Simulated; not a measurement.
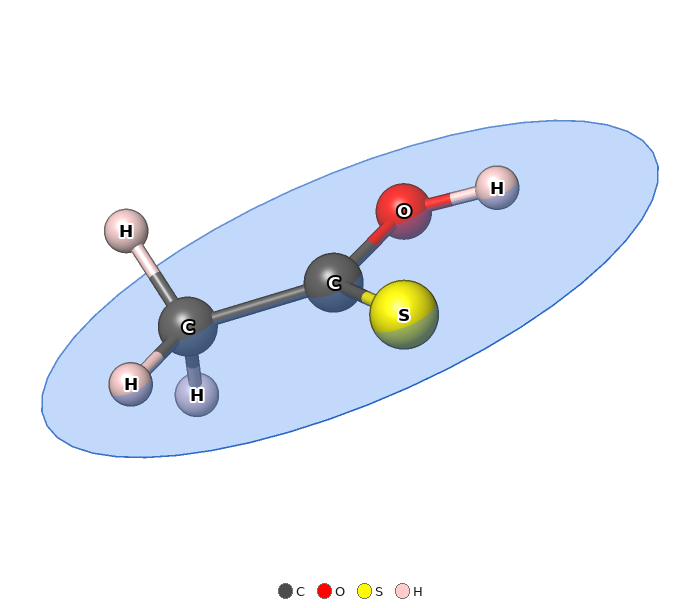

All proper rotation axes (lines) and mirror planes (discs) of the structure are drawn in. Depth is shown by fading: the farther an atom, the more it takes the colour of the background. The computed structure is the end point of a PBE-D4/def2-SVP optimisation. No frequency run is at hand to confirm it as a minimum.

Name the symmetry elements and the point group.

It has 1 mirror plane. Point group Cs. The group has 2 operations. The geometry is achiral, and symmetry allows a dipole moment.

Timing: a run of the calculation behind this (8 atoms in its input) needed 13 s on 2 threads of Arm Neoverse V1. The host was shared with other jobs. The program was a development build.
